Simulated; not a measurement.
Run report: Si3H7Cl2, geometry relaxation (part 1 of 2)

Si3H7Cl2, multiplicity 2, computed with UKS PBE0/6-31G*.

The input holds or restrains some coordinates. It belongs to a series of runs on one base structure; here: pulled along the bonds that form and break, towards end B. Figures and captions count atoms from 1; the log counts them from 0 in places.

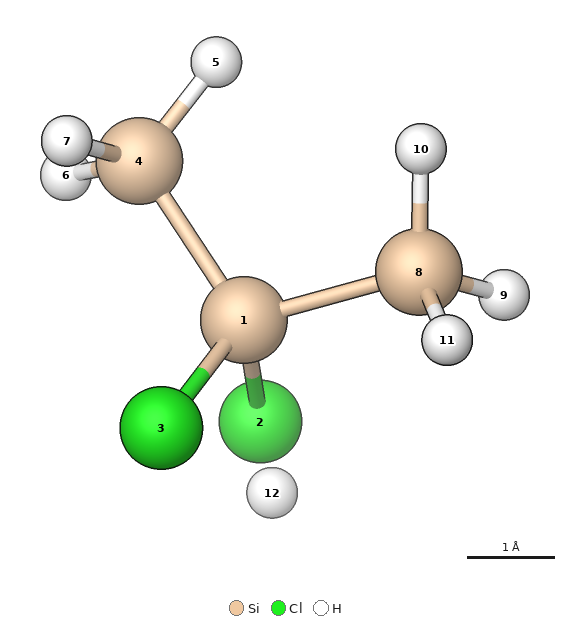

Fig. 1: The starting structure (ball-and-stick view, seen at a tilt; atoms are numbered from 1 in the order of the input). Bond lengths as drawn: Cl–Si 2.13 to 2.38 Å, H–Si 1.46 Å and Si–Si 2.22 Å.

### Key numbers

```csv
quantity,value
outcome,converged under the restraints of the input
total energy,−48771.4840 eV
mean-field energy,−48771.4840 eV
⟨S²⟩,0.753
"largest force (length of the vector) at the end, held atoms and coordinates included",1.298 eV/Å
hardware,"4 threads of Arm Neoverse V1, 24 GiB of memory available, shared host"
wall time,79 s (CPU time 4.9 min)
peak memory,0.43 GiB
```

### Input file
```yaml
crystal:
  periodic: [false, false, false]
  atoms:
    - { symbol: Si, position_ang: [0.0, 0.0, 0.0] }
    - { symbol: Cl, position_ang: [0.0, 0.0, 2.38] }
    - { symbol: Cl, position_ang: [2.0086, 0.0, -0.7093] }
    - { symbol: Si, position_ang: [-1.0456, 1.8115, -0.7393] }
    - { symbol: H, position_ang: [-2.4302, 1.478, -1.0607] }
    - { symbol: H, position_ang: [-1.0215, 2.8436, 0.2931] }
    - { symbol: H, position_ang: [-0.3743, 2.3069, -1.9374] }
    - { symbol: Si, position_ang: [-1.0456, -1.8115, -0.7393] }
    - { symbol: H, position_ang: [-1.7029, -2.4846, 0.3772] }
    - { symbol: H, position_ang: [-2.0454, -1.4265, -1.7311] }
    - { symbol: H, position_ang: [-0.0777, -2.7173, -1.3511] }
    - { symbol: H, position_ang: [0.0, 0.0, 4.05] }
magnetization:
  spin_polarized: true
  initial_magnetization: 1
basis:
  gaussian: { orbitals: "6-31G*" }
hamiltonian:
  xc: pbe0
relax:
  f_tol: 0.15
  max_steps: 25
  restrain:
    - { distance: [1, 11], at: 1.37, k: 30.0 }
    - { distance: [0, 1], at: 3.33, k: 30.0 }
output:
  orbitals: {}
```

Run as:
```bash
dft run input.yaml --threads 4 --pin off --max-ram 5120MiB --backend cpu --events-out ev --progress --plain --runs-dir out
```

### The program's output
```
The last accepted step is kept in [file] (removed where the run ends without a failure and the disk answers)
Engine: dft, aarch64-unknown-linux-gnu
Functional definition: PBE0
  parameter a = 0.25
  parameter kappa = 0.804
  parameter beta = 0.06672455060314922
  exchange = (1 - a)*pbe_x(kappa = kappa, mu = beta*pi^2/3) + a*exact_x
  correlation = pbe_c(beta = beta)
1139 factors; integrals over basis functions are off by at most 6.4e-4 eV
mean field evaluation 1: about -48769.3623 eV, gradient 9.9e0 eV
mean field evaluation 2: about -48769.7977 eV, gradient 8.5e0 eV
mean field evaluation 4: about -48770.3765 eV, gradient 1.1e0 eV
mean field evaluation 8: about -48770.4242 eV, gradient 5.6e-2 eV
mean field evaluation 16: about -48770.4243 eV, gradient 2.8e-5 eV
mean field -48770.42427198 eV, -1792.2800342142 hartree, gradient 2.8e-5 eV, S^2 0.767617; 0 other end points of the search recorded, 0 dependent functions left out
the calculation of the forces begins
reference -48770.42430791 eV, -1792.2800355349 hartree; 42, 41 occupied and 67, 68 virtual orbitals, 1139 factors
relax step   1: F+E_penalty+E_count = -48770.42427198 eV  Δ(F+E_penalty+E_count) = +0.000e0 eV  max|allowed force component| = 2.094e0 eV/Å  E_restraint = 14.88750000 eV  max|allowed force component, restraints' pulls added| = 3.708e1 eV/Å  Δτ_max = 0.0000 Å  (29 SCF iters, accepted)
  distance Cl 1 - H 11 = 1.6700 Å
  distance Si 0 - Cl 1 = 2.3800 Å
these checks for a lower state are left out or cut short: starts, cluster_reference, orbital_swaps, neighbouring_geometries, increment
1139 factors; integrals over basis functions are off by at most 9.0e-4 eV
mean field -48770.62674575 eV, -1792.2874749882 hartree, gradient 1.8e-5 eV, S^2 0.758684; 0 other end points of the search recorded, 0 dependent functions left out
[... from here on the field's lines of each further geometry are left out, up to the last ...]
relax step   2: F+E_penalty+E_count = -48770.62674575 eV  Δ(F+E_penalty+E_count) = -2.025e-1 eV  max|allowed force component| = 2.422e0 eV/Å  E_restraint = 5.60614728 eV  max|allowed force component, restraints' pulls added| = 2.342e1 eV/Å  Δτ_max = 0.1908 Å  (35 SCF iters, accepted)
relax step   3: F+E_penalty+E_count = -48770.88511816 eV  Δ(F+E_penalty+E_count) = -2.584e-1 eV  max|allowed force component| = 1.132e0 eV/Å  E_restraint = 1.13890641 eV  max|allowed force component, restraints' pulls added| = 6.525e0 eV/Å  Δτ_max = 0.1948 Å  (29 SCF iters, accepted)
relax step   4: F+E_penalty+E_count = -48771.15952771 eV  Δ(F+E_penalty+E_count) = -2.744e-1 eV  max|allowed force component| = 1.120e0 eV/Å  E_restraint = 0.04150298 eV  max|allowed force component, restraints' pulls added| = 7.007e-1 eV/Å  Δτ_max = 0.1945 Å  (30 SCF iters, accepted)
relax step   5: F+E_penalty+E_count = -48771.36752373 eV  Δ(F+E_penalty+E_count) = -2.080e-1 eV  max|allowed force component| = 1.193e0 eV/Å  E_restraint = 0.02579393 eV  max|allowed force component, restraints' pulls added| = 2.479e-1 eV/Å  Δτ_max = 0.1949 Å  (30 SCF iters, accepted)
relax step   6: F+E_penalty+E_count = -48771.40855144 eV  Δ(F+E_penalty+E_count) = -4.103e-2 eV  max|allowed force component| = 1.268e0 eV/Å  E_restraint = 0.02285715 eV  max|allowed force component, restraints' pulls added| = 2.535e-1 eV/Å  Δτ_max = 0.1999 Å  (29 SCF iters, accepted)
relax step   7: F+E_penalty+E_count = -48771.42698782 eV  Δ(F+E_penalty+E_count) = -1.844e-2 eV  max|allowed force component| = 1.273e0 eV/Å  E_restraint = 0.02228807 eV  max|allowed force component, restraints' pulls added| = 7.672e-2 eV/Å  Δτ_max = 0.2000 Å  (29 SCF iters, accepted)
relax step   8: F+E_penalty+E_count = -48771.42940726 eV  Δ(F+E_penalty+E_count) = -2.419e-3 eV  max|allowed force component| = 1.286e0 eV/Å  E_restraint = 0.02158779 eV  max|allowed force component, restraints' pulls added| = 2.717e-1 eV/Å  Δτ_max = 0.1951 Å  (29 SCF iters, accepted)
relax step   9: F+E_penalty+E_count = -48771.43782392 eV  Δ(F+E_penalty+E_count) = -8.417e-3 eV  max|allowed force component| = 1.281e0 eV/Å  E_restraint = 0.02194933 eV  max|allowed force component, restraints' pulls added| = 1.549e-1 eV/Å  Δτ_max = 0.0223 Å  (27 SCF iters, accepted)
relax step  10: F+E_penalty+E_count = -48771.45150985 eV  Δ(F+E_penalty+E_count) = -1.369e-2 eV  max|allowed force component| = 1.221e0 eV/Å  E_restraint = 0.02474249 eV  max|allowed force component, restraints' pulls added| = 1.052e-1 eV/Å  Δτ_max = 0.1517 Å  (29 SCF iters, accepted)
relax step  11: F+E_penalty+E_count = -48771.45766512 eV  Δ(F+E_penalty+E_count) = -6.155e-3 eV  max|allowed force component| = 1.240e0 eV/Å  E_restraint = 0.02392430 eV  max|allowed force component, restraints' pulls added| = 2.068e-1 eV/Å  Δτ_max = 0.1951 Å  (29 SCF iters, accepted)
relax step  12: F+E_penalty+E_count = -48771.45998133 eV  Δ(F+E_penalty+E_count) = -2.316e-3 eV  max|allowed force component| = 1.297e0 eV/Å  E_restraint = 0.02060551 eV  max|allowed force component, restraints' pulls added| = 1.776e-1 eV/Å  Δτ_max = 0.0722 Å  (29 SCF iters, accepted)
relax step  13: F+E_penalty+E_count = -48771.45982544 eV  Δ(F+E_penalty+E_count) = +1.559e-4 eV  max|allowed force component| = 1.448e0 eV/Å  E_restraint = 0.01408131 eV  max|allowed force component, restraints' pulls added| = 4.405e-1 eV/Å  Δτ_max = 0.1143 Å  (29 SCF iters, accepted)
relax step  14: F+E_penalty+E_count = -48771.46597659 eV  Δ(F+E_penalty+E_count) = -6.151e-3 eV  max|allowed force component| = 1.439e0 eV/Å  E_restraint = 0.01466354 eV  max|allowed force component, restraints' pulls added| = 4.149e-1 eV/Å  Δτ_max = 0.1032 Å  (29 SCF iters, accepted)
relax step  15: F+E_penalty+E_count = -48771.46961748 eV  Δ(F+E_penalty+E_count) = -3.641e-3 eV  max|allowed force component| = 1.413e0 eV/Å  E_restraint = 0.01472858 eV  max|allowed force component, restraints' pulls added| = 4.015e-1 eV/Å  Δτ_max = 0.0969 Å  (29 SCF iters, accepted)
relax step  16: F+E_penalty+E_count = -48771.47037199 eV  Δ(F+E_penalty+E_count) = -7.545e-4 eV  max|allowed force component| = 1.412e0 eV/Å  E_restraint = 0.01376172 eV  max|allowed force component, restraints' pulls added| = 4.466e-1 eV/Å  Δτ_max = 0.0677 Å  (30 SCF iters, accepted)
relax step  17: F+E_penalty+E_count = -48771.47647356 eV  Δ(F+E_penalty+E_count) = -6.102e-3 eV  max|allowed force component| = 1.274e0 eV/Å  E_restraint = 0.02040542 eV  max|allowed force component, restraints' pulls added| = 2.547e-1 eV/Å  Δτ_max = 0.1298 Å  (29 SCF iters, rejected (line search))
relax step  18: F+E_penalty+E_count = -48771.47982518 eV  Δ(F+E_penalty+E_count) = -9.453e-3 eV  max|allowed force component| = 1.295e0 eV/Å  E_restraint = 0.01908481 eV  max|allowed force component, restraints' pulls added| = 1.725e-1 eV/Å  Δτ_max = 0.0633 Å  (31 SCF iters, accepted)
the calculation of the forces begins
reference -48771.48401294 eV, -1792.3189789763 hartree; 42, 41 occupied and 67, 68 virtual orbitals, 1139 factors
relax step  19: F+E_penalty+E_count = -48771.48397748 eV  Δ(F+E_penalty+E_count) = -4.152e-3 eV  max|allowed force component| = 1.252e0 eV/Å  E_restraint = 0.02154606 eV  max|allowed force component, restraints' pulls added| = 1.136e-1 eV/Å  Δτ_max = 0.0515 Å  (31 SCF iters, accepted)
  distance Cl 1 - H 11 = 1.3323 Å
  distance Si 0 - Cl 1 = 3.3341 Å
1139 factors; integrals over basis functions are off by at most 7.9e-4 eV
mean field evaluation 160: about -48771.4840 eV, gradient 1.5e-4 eV
```

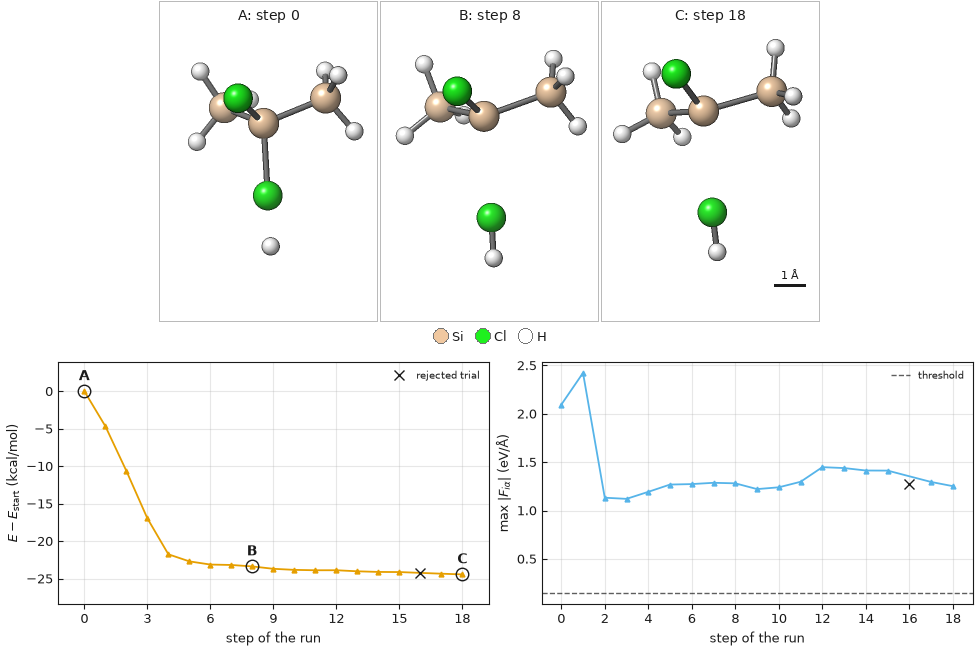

Fig. 2: Frames of the restrained relaxation (ball-and-stick view, seen at a tilt) above the curves, on which the letters mark them (the first geometry is step 0 here and step 1 in the log).

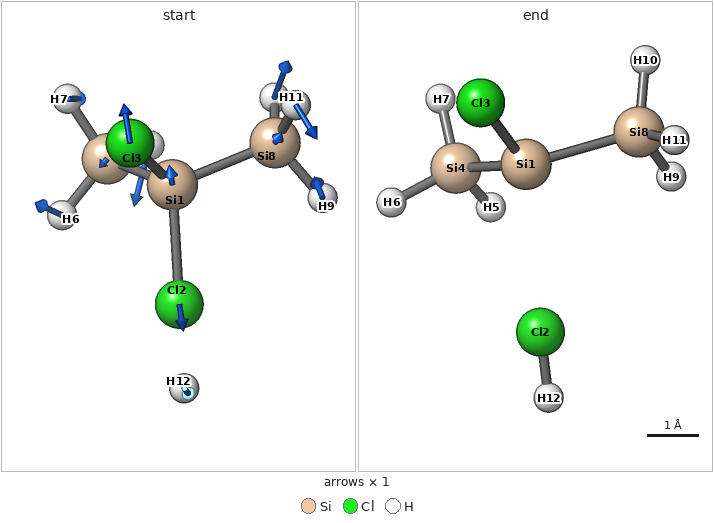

Fig. 3: Before (left) and after (right) the restrained relaxation, at one scale (ball-and-stick view, seen at a tilt). The blue arrows give the displacements, at true length. H5 moves most after the best rigid fit: 1.27 Å. Largest moves by element: H 1.27 Å, Cl 0.83 Å, Si 0.43 Å. Among the contacts that change: Si1–Cl2 2.380 → 3.334 Å, Cl2–H12 1.670 → 1.332 Å, Si1–Si4 2.218 → 2.339 Å, Si4–H5 1.460 → 1.492 Å. Bonds break: Si1–Cl2 (2.38 → 3.33 Å). Among the angles that change: Si4–Si1–Si8 109.5° → 119.5°, Si1–Si8–H10 109.5° → 111.8°. Over 18 geometry steps the energy falls by 24.4 kcal/mol. The largest force component goes from 2.1 to 1.3 eV/Å. The line search rejected the trial step at point 16 (counted from 0) and went back. (Atoms are counted from 1 in the order of the input.)

```
mean field -48771.48397748 eV, -1792.3189776730 hartree, gradient 8.4e-6 eV, S^2 0.753409; 1 other end points of the search recorded, 0 dependent functions left out
the calculation of the forces begins
reference -48771.48401294 eV, -1792.3189789763 hartree; 42, 41 occupied and 67, 68 virtual orbitals, 1139 factors
Total energy: -48771.48401294 eV, -1792.3189789763 hartree
Atom 0 at     0.161091    -0.022735    -0.400264 Å, force     0.124031     0.005653    -0.132738 eV/Å
Atom 1 at    -0.123361     0.004027     2.921535 Å, force    -0.340028     0.062638     1.251558 eV/Å
Atom 2 at     1.916707     0.124920    -1.541512 Å, force    -0.088469    -0.005233     0.046124 eV/Å
Atom 3 at    -1.017290     1.990381    -0.566358 Å, force    -0.034751     0.016307    -0.034997 eV/Å
Atom 4 at    -2.315699     1.842256     0.153406 Å, force     0.032034    -0.006375    -0.012742 eV/Å
Atom 5 at    -0.226061     3.083686     0.063310 Å, force    -0.005598    -0.014622    -0.009338 eV/Å
Atom 6 at    -1.285712     2.346065    -1.992406 Å, force     0.000531    -0.003203     0.045384 eV/Å
Atom 7 at    -0.911591    -2.032507    -0.926215 Å, force    -0.014000    -0.020501    -0.014688 eV/Å
Atom 8 at    -2.144791    -2.142399    -0.094933 Å, force     0.018390     0.009659    -0.009454 eV/Å
Atom 9 at    -1.289553    -2.097571    -2.369054 Å, force     0.001416    -0.005565     0.021376 eV/Å
Atom 10 at    -0.001327    -3.170112    -0.613873 Å, force    -0.017802     0.024153    -0.005531 eV/Å
Atom 11 at    -0.497013     0.074089     4.198464 Å, force     0.324247    -0.062911    -1.144955 eV/Å
Dipole moment:    -0.434455    -0.003972     0.460348 e Å
```
